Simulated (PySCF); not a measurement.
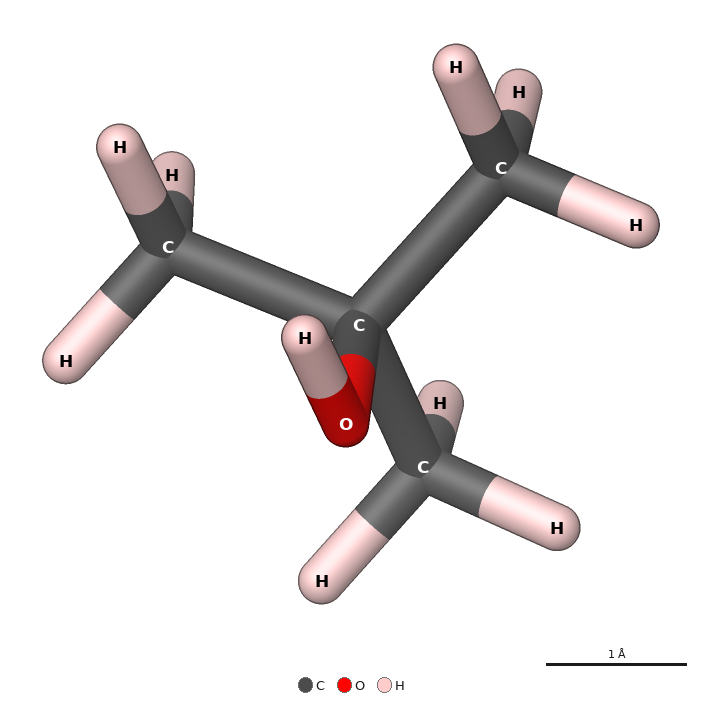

The picture shows a molecular structure as a stick model. Every bond is drawn as one stick, whatever its order.

**Count the atoms of each element.**

C₄H₁₀O, 15 atoms: 4 carbon, 10 hydrogen and 1 oxygen.

**Describe its rings.**

It has no ring.

**Count the bonded pairs by element.**

9 C–H, 3 C–C, 1 C–O, 1 O–H.

**Name functional groups in it.**

Among them: alcohol.

More results for the same structure follow; atom numbers are the same in all pictures, views and colours differ. Computed geometry: PBE0-D3(BJ)/def2-SVP optimisation. No frequency run is at hand to confirm it as a minimum.

## Geometry

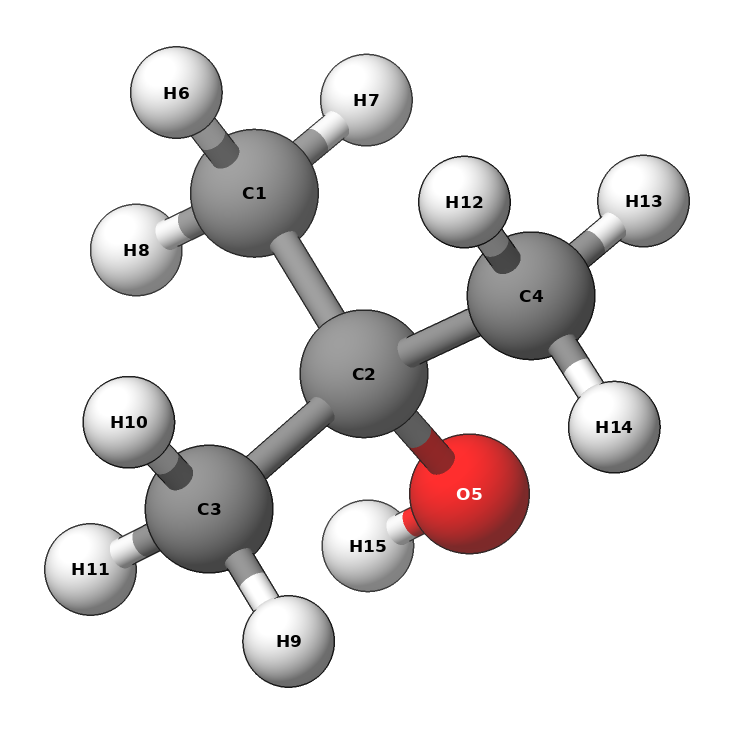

Numbered structure. No frequency run is at hand to confirm it as a minimum.

List the bonds and their lengths.

| bond | length (Å) | order |
| --- | --- | --- |
| C1–C2 | 1.528 | single |
| C1–H6 | 1.101 | single |
| C1–H7 | 1.100 | single |
| C1–H8 | 1.103 | single |
| C2–C3 | 1.528 | single |
| C2–C4 | 1.522 | single |
| C2–O5 | 1.419 | single |
| C3–H9 | 1.100 | single |
| C3–H10 | 1.101 | single |
| C3–H11 | 1.103 | single |
| C4–H12 | 1.100 | single |
| C4–H13 | 1.100 | single |
| C4–H14 | 1.100 | single |
| O5–H15 | 0.963 | single |

## Dipole moment

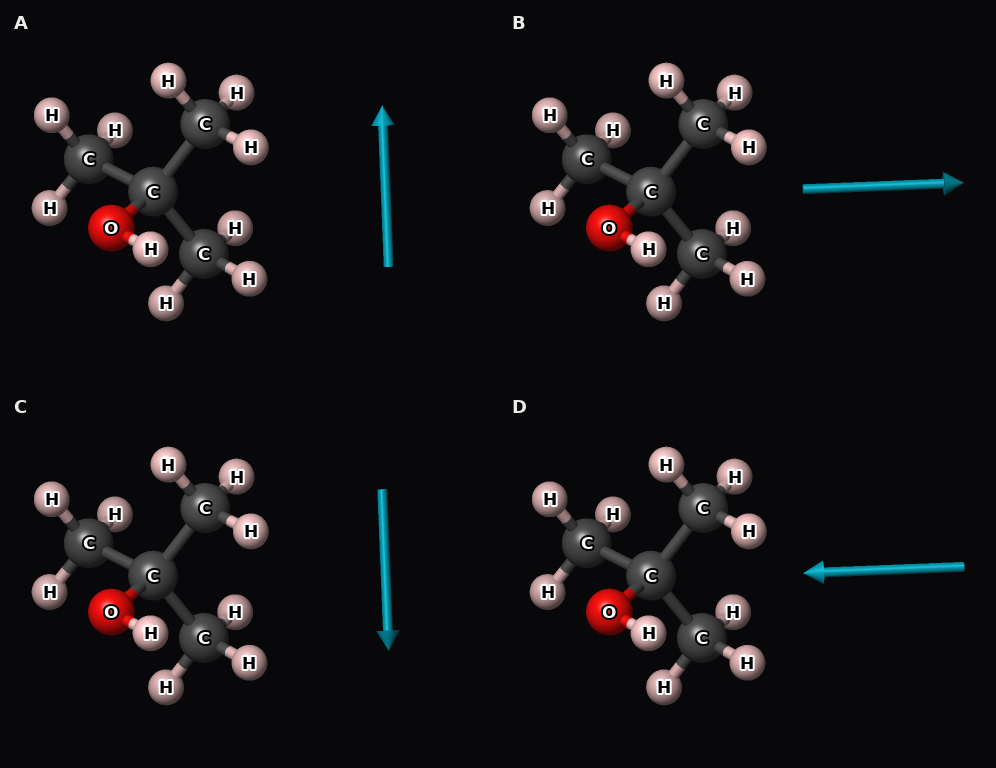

The same molecule four times, each with an arrow. No frequency run is at hand to confirm it as a minimum. Method: PBE0/def2-SVP, gas phase (PySCF 2.14.0).

**Which arrow points along the dipole moment, from the negative to the positive end?**

B. The dipole moment is 1.49 D.

## Levels of theory compared

No frequency run is at hand to confirm it as a minimum. Program: PySCF 2.14.0.

At this fixed geometry, give HOMO energy (eV) at these levels: BHandHLYP/def2-SVPD; CAM-B3LYP/def2-SVPD; LC-wPBE/def2-SVPD; PBE0/6-31+G*; PBE0/6-31G*; PBE0/aug-cc-pVDZ; PBE0/def2-SVP; PBE0/def2-TZVP; PBE0/def2-TZVPD; ωB97X-D/def2-SVPD.

```
              level  HOMO energy (eV)
BHandHLYP/def2-SVPD             −9.42
CAM-B3LYP/def2-SVPD             −9.34
  LC-wPBE/def2-SVPD            −10.65
       PBE0/6-31+G*             −7.74
        PBE0/6-31G*             −7.37
   PBE0/aug-cc-pVDZ             −7.77
      PBE0/def2-SVP             −7.53
     PBE0/def2-TZVP             −7.74
    PBE0/def2-TZVPD             −7.80
  ωB97X-D/def2-SVPD             −9.78
```

## Excitation

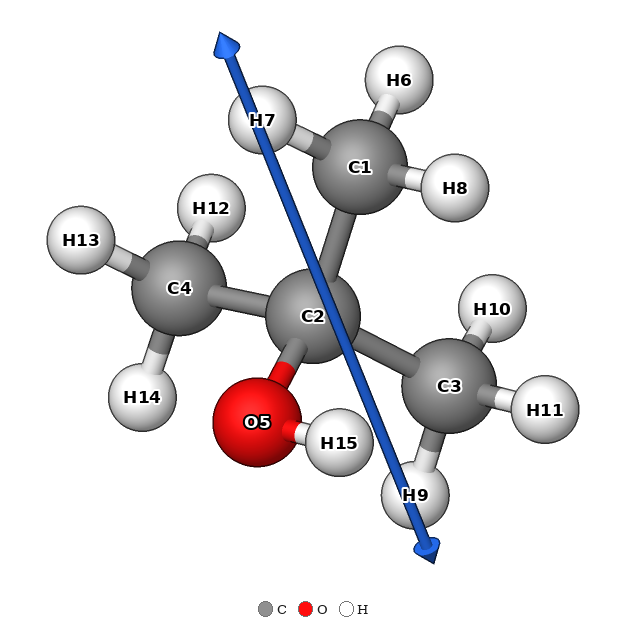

The double arrow shows the direction of the transition dipole to excited singlet state 7 (its length means nothing). No frequency run is at hand to confirm it as a minimum. Method: TDDFT PBE0/def2-TZVPD, vertical, gas phase, core orbitals frozen in the response (PySCF 2.14.0).

**How is the transition polarised?**

Close to the long direction C1···C3.

**Give its energy, strength and character.**

8.60 eV (144 nm), oscillator strength 0.034, mainly HOMO → LUMO+5 (weight 0.93); transition dipole 1.01 D.

Time and hardware: 11 timed runs behind this (inputs of 15 atoms) took 9.4 to 66 s of wall time each (median 34 s), on one thread (processor not recorded). Of these: TDDFT PBE0/6-31G*, 9.4 s; TDDFT PBE0/def2-SVP, 11 s; TDDFT PBE0/def2-TZVP, 27 s; TDDFT PBE0/def2-TZVPD, 39 s; TDDFT LC-wPBE/def2-SVPD, 52 s; TDDFT CAM-B3LYP/def2-SVPD, 66 s. The times give a sense of scale, and aren't a controlled comparison.
